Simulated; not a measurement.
## Electronic structure of NbZn2P3 in real space

```
Nb Zn P
1.0
     1.92429    3.32223    0.02790
    -1.92585    3.32315    0.04560
    -0.04349    0.10625    9.51435
Nb Zn P
1 2 3
Cartesian
  0.0295 2.2887 6.5061
  -1.8952 3.3754 0.1084
  0.0445 4.4447 3.0281
  -1.8841 3.3503 2.4310
  0.0308 4.5061 5.5373
  -0.0181 2.3864 8.8186
```

Space group P1; a cell that goes back to a database of computed crystals (as listed there, or changed since), not necessarily the ambient phase; started from the MnCd2Te3-156 prototype, which need not be the ambient phase; changed on purpose from its base cell (shaken).

Computed with DFT, PBEsol, plane waves, PAW.

The density is the valence pseudo-density of a PAW calculation; it isn't the true density close to the nuclei.

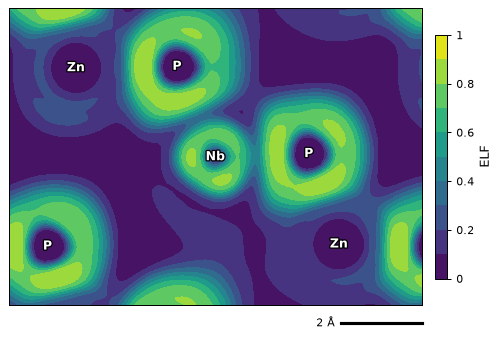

Figure 1. ELF on the (11̄0) plane of the conventional cell.

> Describe what can be read from this map.

The plane passes through Nb, Zn and P nuclei. Nb–P (2.32 Å): the ELF peaks at about 0.85 in the valence shell of P, 0.8 Å from its nucleus, and is about 0.60 at the midpoint. Zn–P (2.35 Å): the ELF peaks at about 0.85 in the valence shell of P, 0.8 Å from its nucleus, and is about 0.60 at the midpoint. Nb–P (2.42 Å): the ELF peaks at about 0.85 in the valence shell of P, 0.8 Å from its nucleus, and is about 0.50 at the midpoint. Zn–P (2.51 Å): the ELF peaks at about 0.90 in the valence shell of P, 0.8 Å from its nucleus, and is about 0.50 at the midpoint. The features right at Nb lie inside the PAW spheres, where the map follows smoothed inner orbitals and isn't to be read closely.

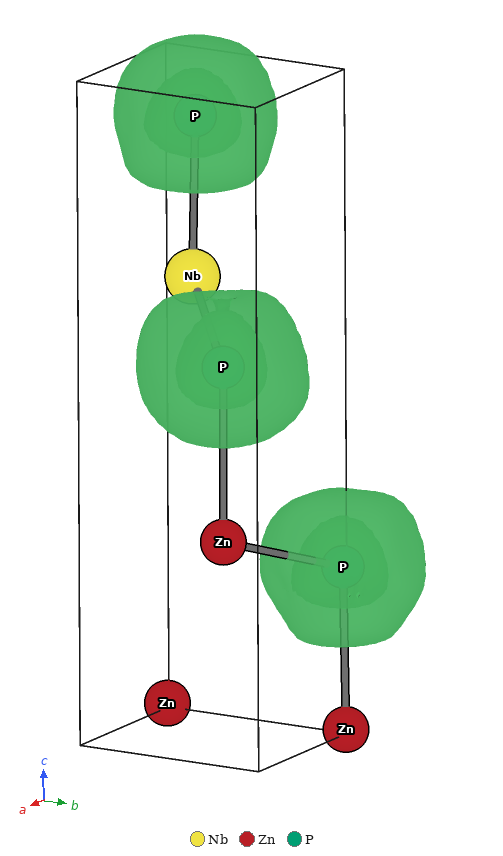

Figure 2. Isosurface of the electron localisation function at 0.7 (green), seen slightly off an axis. Core shells and regions of very low density are left out. Sticks mark near contacts.

> Identify the bonds, lone pairs and shells in this picture.

The ELF exceeds this value in three regions wrapped around P (the valence shell of each), counted in one cell of 6 atoms. Regions shared between cells count once.


Zn–P (2.30 Å): the ELF peaks at about 0.90 in the valence shell of P, 0.8 Å from its nucleus, and is about 0.65 at the midpoint.

Timing: the PBEsol relaxation behind this (6 atoms in its input) took 1.7 min of wall time on 2 threads of Arm Neoverse V2, with a peak memory of 0.45 GiB. The command was `dft run input.yaml --threads 2 --pin off --max-ram 2211MiB --backend cpu --events-out ev --progress --plain --runs-dir out`. The host was shared with other jobs. The program was a development build.
